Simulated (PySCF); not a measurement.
**C₄H₇BrN₂Si: density, localisation and related maps**

```xyz
15

C    -1.6928    0.7996    0.7692
C    -1.1819   -0.5939    0.9064
N    -0.3332   -1.2479    0.2458
C     0.4427   -0.7853   -0.8655
C    -0.0527    0.2374   -1.7428
N    -0.3912    1.0424   -2.4849
Si    2.1515   -0.2838   -0.1274
Br    1.8510    1.4064    1.2607
H    -2.7818    0.7865    0.7753
H    -1.3458    1.2942   -0.1326
H    -1.3635    1.3759    1.6344
H    -1.6073   -1.1544    1.7364
H     0.6312   -1.6695   -1.4916
H     3.0343    0.1918   -1.1795
H     2.6350   -1.3915    0.6742
```

Geometry: GFN2-xTB.

Theory: PBE0/def2-SVPD, SCF density, gas phase (PySCF 2.14.0).

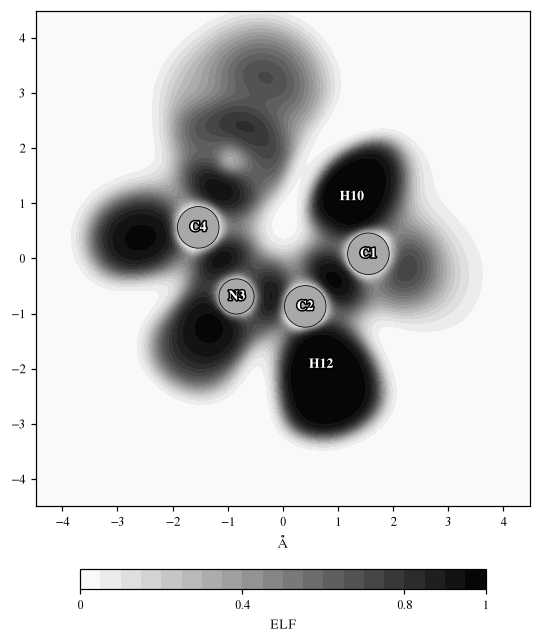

Figure 1. ELF on the plane of atoms N3, C2 and H12. Grey discs cover the atomic cores.

Question: What do the fields say about this system?

Answer: Atoms in the plane: C, N and H. C–H (1.09 Å): the ELF climbs to about 1 towards the hydrogen, as it does in any bond to H: a covalent bond by its length. C–N (1.26 Å): the ELF peaks at about 0.90 between the atoms; a short, multiple covalent bond. C–C (1.49 Å): the ELF peaks at about 0.95 between the atoms (localised, covalent bonding). The ELF also peaks beside N3, away from the bonds: lone-pair regions.

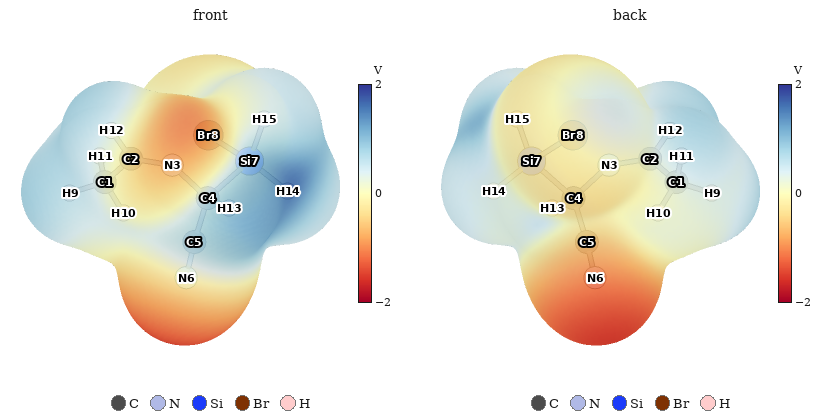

Figure 2. The electrostatic potential painted on the density surface at 0.001 e/bohr³, seen from the front and from behind; the colour scale runs from red (negative) to blue (positive).

Question: Which sites attract a positive test charge, and which a negative one?

Answer: A positive charge is drawn to the negative regions and a negative charge to the positive ones. The most negative region (about −1.5 V) lies over N6, the most positive (about +1.5 V) over Si7. Br8 shows a σ-hole: about +0.4 V at the tip opposite its bond, against about −0.2 V on its flanks. N6 is a likely acceptor of a hydrogen bond.

Cost: the TDDFT PBE0/def2-SVPD run behind this (15 atoms in its input) needed 87 s of wall time on one thread of Arm Neoverse V1, with a peak memory of 0.99 GiB. The host was shared, so the time is rough.
